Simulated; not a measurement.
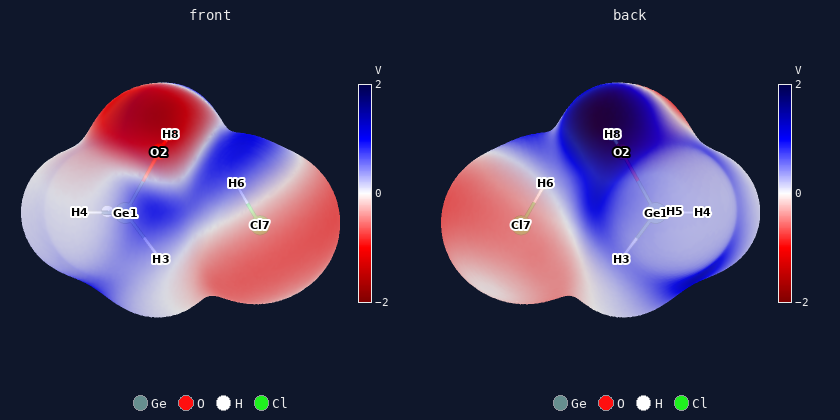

*GeH$_{4}$O···HCl. The electrostatic potential painted on the density surface at 0.001 e/bohr³, seen from the front and from behind; the colour scale runs from red (negative) to blue (positive).*

Not at a stationary point (largest force 0.9 eV/Å).

The calculation used RKS BHLYP-D4/def2-SVP.

Input file:

```
crystal:
  periodic: [false, false, false]
  atoms:
    - { symbol: Ge, position_ang: [-0.4634, -0.7687, 0.0771] }
    - { symbol: O, position_ang: [0.8222, 0.8739, 0.7016] }
    - { symbol: H, position_ang: [-1.1302, -1.7405, -0.9111] }
    - { symbol: H, position_ang: [0.5695, -1.5595, 0.8239] }
    - { symbol: H, position_ang: [-1.588, -0.0916, 0.818] }
    - { symbol: H, position_ang: [0.9921, 1.0856, -0.5361] }
    - { symbol: Cl, position_ang: [0.3076, 0.5079, -2.0434] }
    - { symbol: H, position_ang: [0.4902, 1.6929, 1.0701] }
basis:
  gaussian: { orbitals: def2-SVP }
hamiltonian:
  xc: { name: BHLYP }
  dispersion: d4
relax:
  f_tol: 0.15
  max_steps: 25
  restrain:
    - { distance: [0, 6], at: 3.52, k: 30.0 }
    - { distance: [5, 1], at: 2.27, k: 30.0 }
    - { distance: [0, 1], at: 1.86, k: 30.0 }
    - { distance: [5, 6], at: 1.33, k: 30.0 }
output:
  orbitals: {}
```

Launched as:

```sh
dft run input.yaml --threads 2 --pin off --max-ram 3072MiB --backend cpu --events-out ev --progress --plain --runs-dir out
```

The fields are those of the run's last geometry, not of the input's.

> Where is the surface potential most negative and most positive?

The most negative region (about −1.3 V) lies over O2, the most positive (about +1.9 V) over H8. O2 is a likely acceptor of a hydrogen bond.

The BHLYP-D4/def2-SVP relaxation behind this (8 atoms in its input) needed 14 s of wall time on 2 threads of AMD EPYC 9R14 (Zen 4), with a peak memory of 0.21 GiB. The host was shared, so the time is rough. The program was a development build.
